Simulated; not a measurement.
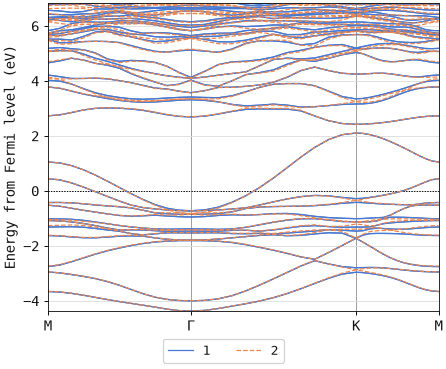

Band structures of a (001) slab cut from AcS2 (P-3m1), ended by S planes, 6 atoms in the cell, by two methods on the same cell. Each is counted from its own Fermi level.

Question: Which curve is which? The methods: PBE+D3(BJ), PBE+D3(BJ)+SOC.

Answer: 1 is PBE+D3(BJ)+SOC; 2 is PBE+D3(BJ). PBE+D3(BJ)+SOC gives a metal and PBE+D3(BJ) gives a metal. Spin-orbit coupling splits levels that are degenerate without it.

Settings. PBE+D3(BJ)+SOC: DFT PBE+D3(BJ), spin-orbit coupling, plane waves, PAW, 9×9×1 k mesh, 600 eV cutoff, Gaussian smearing of 0.1 eV. PBE+D3(BJ): DFT PBE+D3(BJ), scalar-relativistic, plane waves, PAW, no spin polarisation, 9×9×1 k mesh, 600 eV cutoff.

Time and hardware: of two timed runs behind this (inputs of 6 atoms), the shorter took 2.3 min of wall time and the longer 20 min, on 2 threads of Arm Neoverse V1. The hosts were shared, so the times are rough. The program was a development build.
